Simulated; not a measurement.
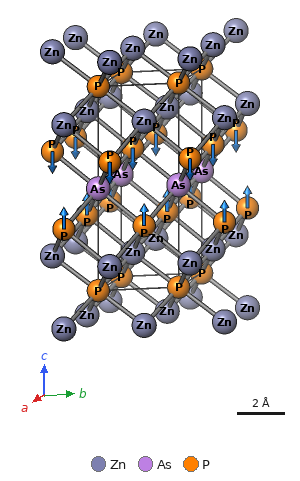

This is a relaxation of crystalline Zn₂AsP₃ (built on the Sn2GeTe3-164 type type). The starting structure is drawn; blue arrows show the displacements (the part carried along by the change of the cell is left out), magnified 30 times.

The picture is a ball-and-stick view of the cell of the calculation, seen slightly off an axis.

The calculation used DFT, r2SCAN+rVV10, plane waves, PAW. (plane-wave cutoff 500 eV; k-point mesh 12 × 12 × 4; occupations fermi dirac; smearing width 0.03 eV; no spin polarisation; cell and atoms relaxed; force threshold 0.01 eV/Å; at most 120 steps)

Which element moves most?

Phosphorus: up to 0.033 Å, against 0.004 Å for zinc.

Describe the change and its energy.

The energy falls by 3.2 meV per atom in 4 accepted moves (5 points after the start). Largest force component: 0.24 eV/Å at the start, 0.00081 eV/Å at the end. The pressure goes from 1.76 to 0.00 GPa. At 1 point the geometry stayed and the basis and grid were re-selected for the new cell (energy shift of 0.1 meV per atom at most each time). The largest moves relative to the cell, 0.033 Å, are those of P atoms. By element the largest moves are P 0.033 Å, Zn 0.004 Å. As stays in place. The volume changes by +1.8 %, with a = b 3.535 → 3.568 Å (+0.9 %), c 8.869 → 8.862 Å (−0.1 %). Some distances before and after: P–Zn 2.545 → 2.577 Å, P–Zn 2.478 → 2.496 Å, As–P 2.538 → 2.534 Å. The space group stays P-3m1 (No. 164).

Run time: the r2SCAN+rVV10 relaxation behind this (6 atoms in its input) took 81 s of wall time on 2 threads of AMD EPYC 7R13 (Zen 3), with a peak memory of 0.99 GiB. Launch command: `dft run input.yaml --threads 2 --pin off --max-ram 29491MiB --backend cpu --events-out ev --progress --plain --runs-dir out`. The host was shared, so the time is rough. The program was a development build.
